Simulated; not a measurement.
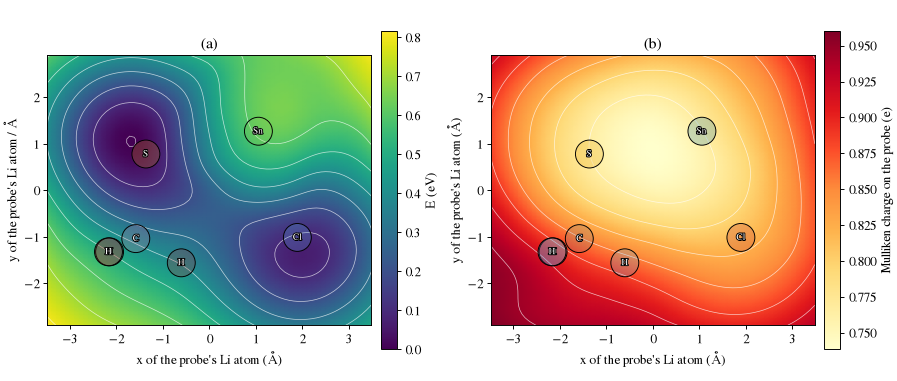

CH₃ClSSn (SMILES C[S][Sn][Cl]) with the probe Li+. The probe is moved over a plane parallel to the molecule's main plane, 3.01 Å above it. First axis: x of the probe's Li atom. Second axis: y of the probe's Li atom. Nothing is relaxed (molecule and probe rigid). Grid: 13 × 11 points. Points are written as (first, second). Energies are in eV, from the lowest grid point. Theory: RKS PBE-D4/def2-SVP.

Panel (a) is the energy; panel (b) is the computed Mulliken charge on the probe, in e.

Drawn: a smooth colour map with a few white contour lines, labelled circles for the molecule's atoms, projected on the plane. Between grid points the surface is interpolated.

How does the Mulliken charge on the probe vary over the map, and what is it at the lowest grid point?

Leaving out the highest fifth of the energies, it runs from 0.74 e at (0.00 Å, 0.58 Å) [nearest 1 S at 3.31 Å and 1 Sn at 3.26 Å] to 0.93 e at (−0.58 Å, −2.90 Å) [nearest 1 H at 3.06 Å]. At the lowest grid point, (−1.74 Å, 1.16 Å) [nearest 1 S at 3.06 Å], it is 0.78 e.

| y of the probe's Li atom ↓, x of the probe's Li atom → | −3.48 | −2.90 | −2.32 | −1.74 | −1.16 | −0.58 | 0.00 | 0.58 | 1.16 | 1.74 | 2.32 | 2.90 | 3.48 |
| --- | --- | --- | --- | --- | --- | --- | --- | --- | --- | --- | --- | --- | --- |
| 2.90 | 0.92 | 0.90 | 0.87 | 0.85 | 0.84 | 0.82 | 0.82 | 0.82 | 0.83 | 0.84 | 0.86 | 0.89 | 0.92 |
| 2.32 | 0.90 | 0.87 | 0.84 | 0.81 | 0.80 | 0.78 | 0.78 | 0.79 | 0.80 | 0.82 | 0.84 | 0.87 | 0.90 |
| 1.74 | 0.89 | 0.85 | 0.81 | 0.79 | 0.77 | 0.76 | 0.75 | 0.76 | 0.78 | 0.80 | 0.83 | 0.86 | 0.90 |
| 1.16 | 0.88 | 0.84 | 0.81 | 0.78 | 0.76 | 0.74 | 0.74 | 0.75 | 0.77 | 0.79 | 0.82 | 0.85 | 0.89 |
| 0.58 | 0.89 | 0.84 | 0.81 | 0.78 | 0.76 | 0.75 | 0.74 | 0.74 | 0.76 | 0.78 | 0.81 | 0.84 | 0.88 |
| 0.00 | 0.90 | 0.86 | 0.83 | 0.80 | 0.78 | 0.76 | 0.75 | 0.76 | 0.77 | 0.78 | 0.81 | 0.84 | 0.87 |
| −0.58 | 0.92 | 0.89 | 0.86 | 0.83 | 0.81 | 0.80 | 0.79 | 0.78 | 0.79 | 0.80 | 0.81 | 0.84 | 0.87 |
| −1.16 | 0.94 | 0.92 | 0.90 | 0.87 | 0.85 | 0.84 | 0.83 | 0.82 | 0.81 | 0.82 | 0.83 | 0.85 | 0.88 |
| −1.74 | 0.95 | 0.94 | 0.93 | 0.91 | 0.89 | 0.88 | 0.86 | 0.85 | 0.84 | 0.84 | 0.85 | 0.86 | 0.89 |
| −2.32 | 0.95 | 0.94 | 0.94 | 0.92 | 0.92 | 0.91 | 0.90 | 0.88 | 0.87 | 0.87 | 0.87 | 0.89 | 0.91 |
| −2.90 | 0.96 | 0.95 | 0.94 | 0.94 | 0.94 | 0.93 | 0.93 | 0.91 | 0.90 | 0.90 | 0.90 | 0.92 | 0.93 |

The run behind this (8 atoms in its input) took 10 min of wall time on one thread of Arm Neoverse V2. Launch command: `dft run input.yaml --threads 1 --pin off --max-ram 2560MiB --backend cpu --events-out ev --progress --plain --runs-dir out`. The host was shared with other jobs. The program was a development build.
